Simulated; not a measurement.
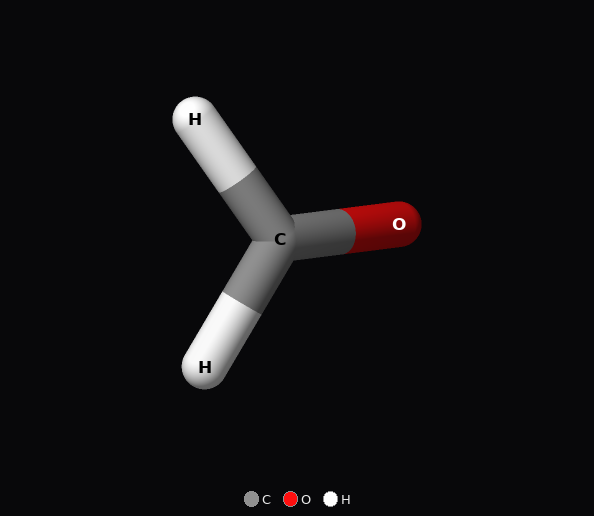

The structure as it stands in the input.

Input:

```yaml
crystal:
  periodic: [false, false, false]
  atoms:
    - {symbol: C, position_ang: [0.021211, -0.051373, -0.213682]}
    - {symbol: O, position_ang: [0.961754, 0.668172, 0.316302]}
    - {symbol: H, position_ang: [-0.949451, 0.459733, -0.281441]}
    - {symbol: H, position_ang: [-0.033513, -1.076532, 0.178822]}
basis:
  gaussian: {orbitals: def2-SVP}
magnetization: {spin_polarized: true, initial_magnetization: 2}
hamiltonian: {xc: {name: BLYP}, dispersion: d4}
md: {timestep: 0.5 fs, n_steps: 30, ensemble: nve, temperature: 300, initial_velocities: maxwell_boltzmann, seed: 795}
```

It was started with:

```sh
dft run in.yaml --threads 2 --pin off --events-out ev --progress --plain --max-ram 32768MiB --backend cpu
```

Output (its end):

```
mean field -3109.64545490 eV, -114.2773626740 hartree, gradient 1.3e-5 eV, S^2 2.003206; 1 other end points of the search recorded, 0 dependent functions left out
the calculation of the forces begins
reference -3109.64563218 eV, -114.2773691890 hartree; 9, 7 occupied and 29, 31 virtual orbitals, 417 factors
md step    30: t =    15.00 fs  T =   278.7 K  F+E_penalty+E_count = -3109.70326736 eV  E_kin = 0.072050 eV  conserved = -3109.63121761 eV  (26 SCF iters)
Total energy: -3109.70344464 eV, -114.2794937579 hartree
Atom 0 at     0.026906    -0.057039    -0.226584 Å, force     0.191205    -0.407272     0.426870 eV/Å
Atom 1 at     0.967497     0.677215     0.320421 Å, force    -0.579626    -0.586364    -0.210736 eV/Å
Atom 2 at    -0.989043     0.429569    -0.222293 Å, force    -0.028865     0.184149    -0.028134 eV/Å
Atom 3 at    -0.152936    -1.122385     0.208029 Å, force     0.417287     0.809487    -0.188000 eV/Å
Dipole moment:    -0.283617    -0.146329     0.069435 e Å
```

Self-consistency was reached.

The spin state was imposed, and no run here compares it with a lower spin, which may lie lower.

The run behind this (4 atoms in its input) needed 9.5 s on 2 threads of AMD EPYC 7R13. The host was shared, and the program was a development build.
